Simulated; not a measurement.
# BClFH5Si: the cost of one run

Method: RKS B3LYP/6-31G*.

## Step 1: Starting point

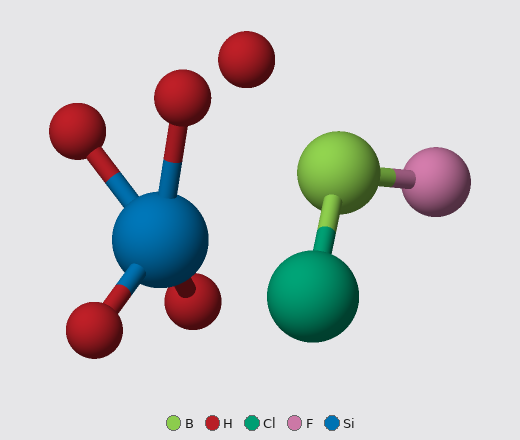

Start, viewed from a chosen angle; boron green, hydrogen red, chlorine teal, fluorine pink, silicon blue.

As a file:

```xyz
9

B     0.0000    0.0000    0.0000
H     0.0000    0.0000    1.5400
Cl    1.6108    0.0000   -0.9300
F    -1.1431    0.0000   -0.6600
Si    0.4732   -2.0821    0.7095
H    -0.4416   -3.0308    0.0812
H     1.8470   -2.4197    0.3481
H     0.3219   -2.1489    2.1601
H     0.1933   -0.8503    1.6809
```

## Step 2: Pulling towards end A

Springs on the bonds that form and break draw the guess towards this end; the thresholds are loose.

input.yaml reads:

```yaml
crystal:
  periodic: [false, false, false]
  atoms:
    - { symbol: B, position_ang: [0.0, 0.0, 0.0] }
    - { symbol: H, position_ang: [0.0, 0.0, 1.54] }
    - { symbol: Cl, position_ang: [1.6108, 0.0, -0.93] }
    - { symbol: F, position_ang: [-1.1431, 0.0, -0.66] }
    - { symbol: Si, position_ang: [0.4732, -2.0821, 0.7095] }
    - { symbol: H, position_ang: [-0.4416, -3.0308, 0.0812] }
    - { symbol: H, position_ang: [1.847, -2.4197, 0.3481] }
    - { symbol: H, position_ang: [0.3219, -2.1489, 2.1601] }
    - { symbol: H, position_ang: [0.1933, -0.8503, 1.6809] }
basis:
  gaussian: { orbitals: "6-31G*" }
hamiltonian:
  xc: b3lyp
relax:
  f_tol: 0.15
  max_steps: 25
  restrain:
    - { distance: [0, 4], at: 3.15, k: 30.0 }
    - { distance: [8, 1], at: 1.86, k: 30.0 }
    - { distance: [0, 1], at: 1.19, k: 30.0 }
    - { distance: [8, 4], at: 1.46, k: 30.0 }
output:
  orbitals: {}
```

Launch:

```sh
$ dft run input.yaml --threads 1 --pin off --max-ram 2048MiB --backend cpu --events-out ev --progress --plain --runs-dir out
```

Q: Estimate wall time and peak memory on 1 thread of Arm Neoverse V1, shared host.

About 39 s, with a peak of 0.17 GiB.
